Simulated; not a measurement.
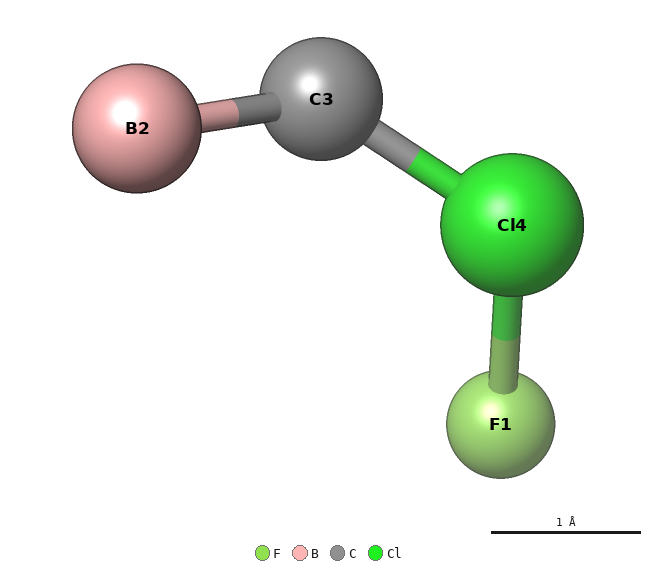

Orthographic view. Distant atoms are faded towards the background colour. State: charge +1, singlet. Computed geometry: PBE-D4/def2-SVP optimisation. No frequency run is at hand to confirm it as a minimum.

Give the geometry as a Z-matrix, atoms in numerical order, with these reference atoms: 2 to 1; 3 to 2, 1; 4 to 3, 2, 1.

```
F  
B    1   3.878
C    2   1.545   1    38.8
Cl   3   1.554   2   131.7   1   -40.5
```

Timing: the calculation behind this (4 atoms in its input) took 3.1 s of wall time on 2 threads of AMD EPYC 9R45. The host was shared, so the time is rough. The program was a development build.
